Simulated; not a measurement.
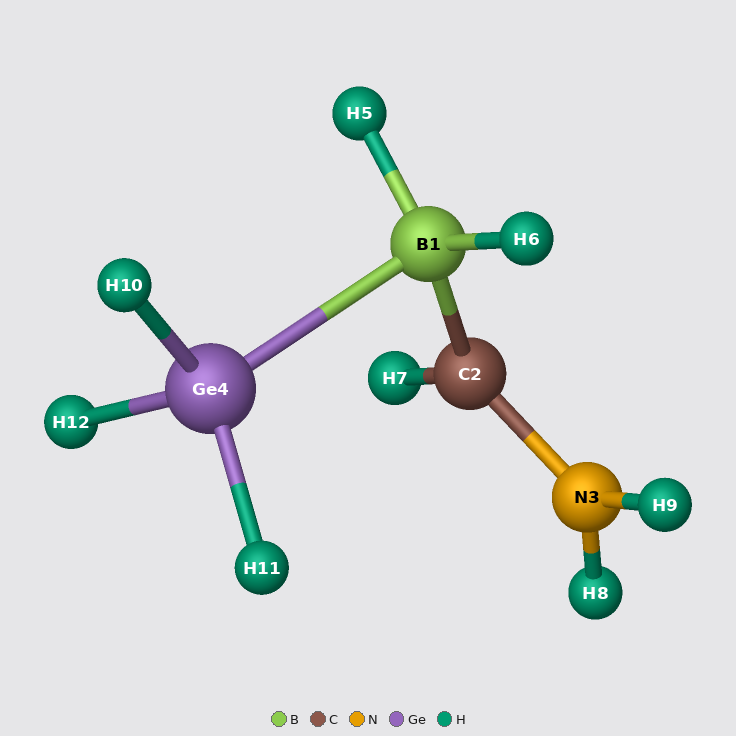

Harmonic vibrations computed with RKS PBE0-D4/def2-TZVP at a stationary point of the same level.

Is this a minimum or a saddle point?

Answer. A minimum: no imaginary frequency, and the lowest mode lies at 90 cm⁻¹.

List the wavenumbers.

Answer. 30 modes: 90, 124, 226, 363, 432, 453, 468, 551, 682, 731, 799, 830, 869, 883, 890, 968, 1042, 1157, 1192, 1369, 1512, 1671, 2095, 2106, 2128, 2486, 2565, 3134, 3585, 3705 cm⁻¹.

Run time: the PBE0-D4/def2-TZVP vibrational analysis behind this (12 atoms in its input) took 2.3 min of wall time on 4 threads (processor not recorded). The program was a development build.
